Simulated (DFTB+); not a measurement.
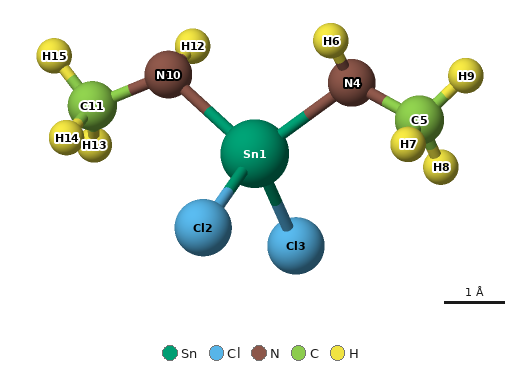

**Figure 1.** The structure (ball-and-stick view, seen at a tilt; atoms are numbered from 1 in the order of the input). Sticks mark near contacts. Bond lengths as drawn: Cl–Sn 2.34 to 2.35 Å, C–H 1.09 Å, C–N 1.45 Å, H–N 1.02 Å and N–Sn 2.10 Å.

Single-point calculation of C$_{2}$H$_{8}$Cl$_{2}$N$_{2}$Sn

The run: single-point calculation of C$_{2}$H$_{8}$Cl$_{2}$N$_{2}$Sn (SnCl2(NHMe)2), SMILES C[NH][Sn]([Cl])([Cl])[NH]C. Method and program: GFN1-xTB, R-SCC, dispersion built in, COSMO solvent chloroform (DFTB+ 25.1).

The geometry comes from this level: GFN2-xTB.

**Output**
```
|  DFTB+ development version (commit: a23bfb2)

Reading input file 'dftb_in.hsd'
Parser version: 14

--------------------------------------------------------------------------------

Processed input in HSD format written to 'dftb_pin.hsd'

Starting initialization...
--------------------------------------------------------------------------------
OpenMP threads:              1
Chosen random seed:          1567694620
Current stacksize:           unlimited
Mode:                        Static calculation
Self consistent charges:     Yes
SCC-tolerance:                 0.100000E-04
Max. scc iterations:                    100
Shell resolved Hubbard:      Yes
Spin polarisation:           No
Nr. of up electrons:            22.000000
Nr. of down electrons:          22.000000
Periodic boundaries:         No
Electronic solver:           Relatively robust
Mixer:                       Broyden mixer
Mixing parameter:                  0.200000
Nr. of chrg. vec. in memory:            100
Max. SCC-cycles:                        100
tblite library version:      0.3.0
-> parametrization:          GFN1-xTB
-> repulsion:                Yes
-> dispersion:               Yes
-> halogen bonding:          Yes
-> electrostatics:           Yes
   -> isotropic:             Yes
   -> anisotropic:           No
   -> third-order:           Yes
Electronic temperature:              0.950045E-03 H      0.258520E-01 eV
Initial charges:             Set automatically (system chrg:   0.000E+00)
Included shells:            Sn:  s, p, d
                            Cl:  s, p, d
                             N:  s, p
                             C:  s, p
                             H:  s, s2
Solvation:                   conductor like screening model
Dielectric constant:           7.000000E+00
Free energy shift:             0.000000E+00 H      0.000000E+00 eV
Grid points:                   4.530000E+03 total           302 per atom
Solver:                      domain decomposition
SASA model:                  No
Solvated fields rescaled:    Yes
Extra options:
                             Mulliken analysis

--------------------------------------------------------------------------------

***  Geometry step: 0

 iSCC Total electronic   Diff electronic      SCC error
    1   -0.26075613E+02    0.00000000E+00    0.12508132E+01
    2   -0.26128035E+02   -0.26075613E+02    0.82948655E+00
    3   -0.26141100E+02   -0.52422144E-01    0.32543299E+00
    4   -0.26148633E+02   -0.13065050E-01    0.12161542E-01
    5   -0.26148655E+02   -0.75326945E-02    0.10047599E-01
    6   -0.26148662E+02   -0.21705195E-04    0.19364460E-02
    7   -0.26148663E+02   -0.75632667E-05    0.11878653E-02
    8   -0.26148663E+02   -0.25527868E-06    0.35360277E-03
    9   -0.26148663E+02   -0.23553762E-06    0.25392716E-03
   10   -0.26148663E+02   -0.18844730E-08    0.48987821E-04
   11   -0.26148663E+02   -0.73713480E-09    0.81298575E-05

Total Energy:                      -25.9896607556 H         -707.2147 eV
Extrapolated to 0K:                -25.9896607556 H         -707.2147 eV
Total Mermin free energy:          -25.9896607556 H         -707.2147 eV
Force related energy:              -25.9896607556 H         -707.2147 eV

Cavity information written to dftbp.cosmo

--------------------------------------------------------------------------------
--------------------------------------------------------------------------------
SCC                                    +       1.00 ( 98.3%)       1.00 ( 98.1%)
Post-geometry optimisation             +       0.01 (  1.0%)       0.01 (  1.0%)
--------------------------------------------------------------------------------
Missing                                +       0.01 (  0.7%)       0.01 (  0.9%)
Total                                  =       1.02 (100.0%)       1.02 (100.0%)
--------------------------------------------------------------------------------
```

**File band.out**
```
 KPT            1  SPIN            1  KWEIGHT    1.0000000000000000
     1    -26.3992  2.00000
     2    -24.5935  2.00000
     3    -24.0185  2.00000
     4    -20.5497  2.00000
     5    -20.1385  2.00000
     6    -17.1201  2.00000
     7    -17.1093  2.00000
     8    -15.2573  2.00000
     9    -15.1145  2.00000
    10    -14.7109  2.00000
    11    -14.5519  2.00000
    12    -14.2176  2.00000
    13    -14.0612  2.00000
    14    -13.7300  2.00000
    15    -13.4101  2.00000
    16    -13.2959  2.00000
    17    -13.1223  2.00000
    18    -13.0072  2.00000
    19    -12.9903  2.00000
    20    -12.7186  2.00000
    21    -11.5721  2.00000
    22    -11.2643  2.00000
    23     -9.1332  0.00000
    24     -4.6390  0.00000
    25     -4.4787  0.00000
    26     -4.3861  0.00000
    27     -3.4652  0.00000
    28     -3.0635  0.00000
    29     -2.2535  0.00000
    30     -2.0707  0.00000
    31     -1.8635  0.00000
    32     -1.7343  0.00000
    33     -1.5247  0.00000
    34     -1.4170  0.00000
    35     -1.2299  0.00000
    36     -1.0966  0.00000
    37     -1.0943  0.00000
    38     -1.0783  0.00000
    39     -1.0716  0.00000
    40     -1.0255  0.00000
    41     -0.1606  0.00000
    42      0.0847  0.00000
    43      0.6472  0.00000
    44      1.0082  0.00000
    45      1.9520  0.00000
    46      2.1591  0.00000
    47      2.5310  0.00000
    48      3.5640  0.00000
    49      7.1007  0.00000
    50      7.2206  0.00000
    51      7.3831  0.00000
    52      7.7807  0.00000
    53      9.6356  0.00000
    54      9.9724  0.00000
    55     11.8932  0.00000
    56     11.9872  0.00000
    57     17.1177  0.00000
    58     17.9327  0.00000
    59     18.8981  0.00000
```

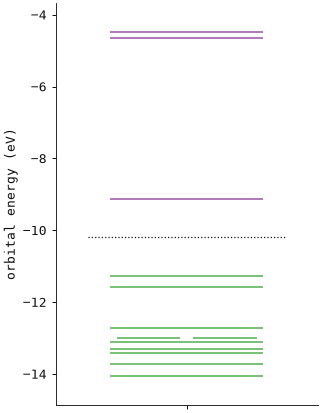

**Figure 2.** Orbital energies near the frontier; the dotted line parts filled from empty levels, and levels within 0.02 eV of each other stand side by side. Highest filled −11.26 eV, lowest empty −9.13 eV, 2.13 eV apart.

This output came from the following input.

**Input (dftb_in.hsd)**
```
Geometry = xyzFormat {
  <<< "input.xyz"
}

Hamiltonian = xTB {
  Method = "GFN1-xTB"
  Filling = Fermi {
    Temperature [Kelvin] = 300
  }
  Solvation = Cosmo {
    Solvent = fromName {
      "chloroform"
    }
    RadiiScaling = {
      Sn = 1.1
      Cl = 1.1
      N = 1.1
      C = 1.1
      H = 1.1
    }
    AngularGrid = 302
    FreeEnergyShift [kcal/mol] = 0.0
    Solver = DomainDecomposition {
      MaxMoment = 10
      Accuracy = 1e-08
    }
  }
}

Options = {
  WriteResultsTag = Yes
}

InputVersion = 25.1
```

**File input.xyz**
```
15

Sn     0.482250    -0.098950     0.234150
Cl     0.791680    -0.136150     2.560980
Cl     2.584680    -0.542590    -0.703360
N     -0.204890     1.744650    -0.503750
C      0.558510     2.935860    -0.204780
H     -1.148760     1.864660    -0.145240
H      0.570730     3.208740     0.853970
H      1.582430     2.800430    -0.545490
H      0.117250     3.761430    -0.766340
N     -0.997050    -1.496720    -0.300840
C     -0.832440    -2.870460     0.120730
H     -1.057320    -1.474160    -1.315850
H      0.027980    -3.377960    -0.323770
H     -0.740490    -2.903850     1.203540
H     -1.734560    -3.414940    -0.163950
```

Launch command:
```bash
dftb+ > run.log
```

**Summary**

| quantity | value |
| --- | --- |
| outcome | converged |
| Mermin free energy | −25.989661 hartree |
| solvation energy | −0.009387 hartree |
| basis functions | 59 |
| HOMO | −11.26 eV |
| LUMO | −9.13 eV |
| dipole moment | 6.51 D |
| hardware | 1 thread of Intel Xeon @ 2.90GHz (Ice Lake), 192 GiB of memory available, shared host |
| wall time | 1.1 s |
| peak memory | 0.071 GiB |

**Notes**

Settings chosen away from the usual ones: angular_grid.
